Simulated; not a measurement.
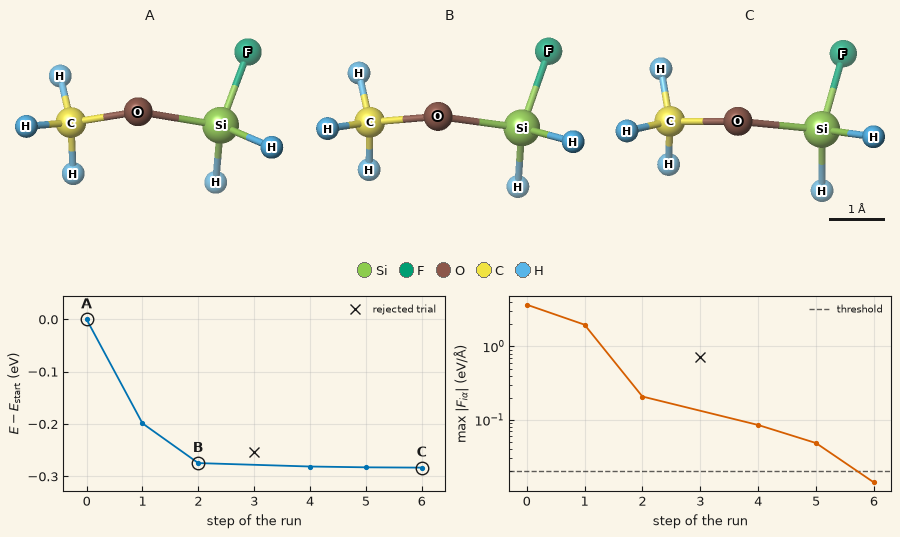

Frames of a relaxation of CH5FOSi, marked on the history of the run. A ball-and-stick model, seen from a free direction.

The run prepares the start of a later molecular dynamics calculation, from a guessed geometry.

Computed with RKS r2SCANh/6-31G. Settings: no spin polarisation; force threshold 0.02 eV/Å; at most 40 steps.

> What happens along the run?

The largest move after the best rigid fit is that of an H atom, 0.26 Å. By element the largest moves are H 0.26 Å, F 0.20 Å, O 0.18 Å, Si 0.08 Å, C 0.03 Å. Some distances before and after: F–Si 1.590 → 1.694 Å, H–Si 1.459 → 1.500 Å, C–O 1.420 → 1.447 Å, O–Si 1.680 → 1.702 Å. Among the angles between lasting bonds that change: H–Si–H 109.5° → 115.8°, O–Si–H 109.5° → 105.7°, F–Si–H 109.5° → 105.8°. After 5 accepted moves (6 points after the start) the energy has fallen by 0.283 eV. The largest force component goes from 3.7 to 0.014 eV/Å. The line search rejected the trial step at point 3 of the run, counted from 0. From step 0 to 2: an H atom moves most (0.15 Å), energy −0.274 eV. From step 2 to 6: F and H atoms move most (0.14 Å), energy −0.009 eV.

| step | E − E(0), eV | largest force component, eV/Å | note |
| --- | --- | --- | --- |
| 0 | 0.0000 | 3.6978 |  |
| 1 | -0.1985 | 1.9749 |  |
| 2 | -0.2744 | 0.2084 |  |
| 3 | -0.2534 | 0.7116 | rejected |
| 4 | -0.2810 | 0.0855 |  |
| 5 | -0.2825 | 0.0486 |  |
| 6 | -0.2831 | 0.0142 |  |

Cost: the r2SCANh/6-31G relaxation behind this (9 atoms in its input) took 35 s on one thread of Arm Neoverse V1, with a peak memory of 0.17 GiB. Command: `dft run input.yaml --threads 1 --pin off --max-ram 2048MiB --backend cpu --events-out ev --progress --plain --runs-dir out`. The host was shared, so the time is rough. The program was a development build.
